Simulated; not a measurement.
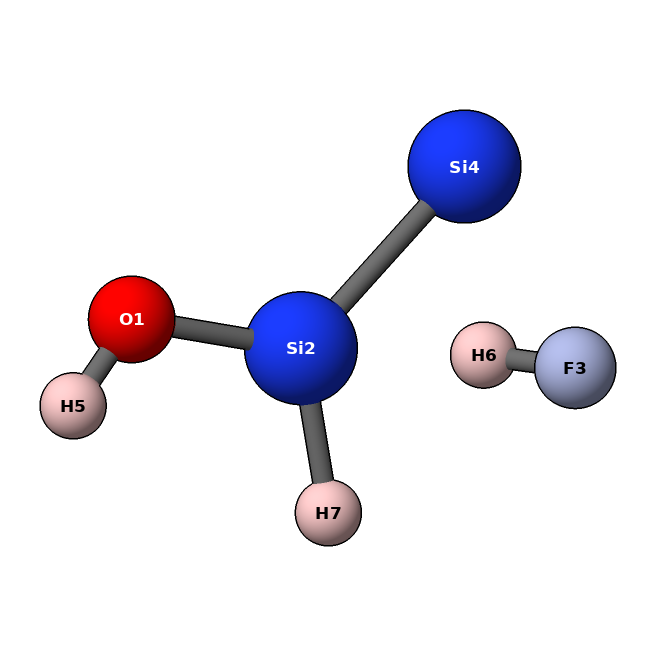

The questions are on Mulliken charges. The geometry was computed by an optimisation with PBE0-D4/def2-TZVP. No frequency run is at hand to confirm it as a minimum. Level of theory: RKS PBE0-D4/def2-TZVP.

Which atom carries the highest charge (most positive or least negative)?

H6 (0.38 e).

And the lowest?

O1 (−0.50 e).

List the Mulliken charges.

| atom | value (e) |
| --- | --- |
| O1 | −0.50 |
| Si2 | 0.18 |
| F3 | −0.29 |
| Si4 | −0.09 |
| H5 | 0.33 |
| H6 | 0.38 |
| H7 | −0.01 |

Mulliken values depend strongly on the basis set and can even reverse the polarity of a bond.

Timing: the PBE0-D4/def2-TZVP run behind this (7 atoms in its input) took 37 s (wall time) on 2 threads of Arm Neoverse V2. The host was shared, and the program was a development build.
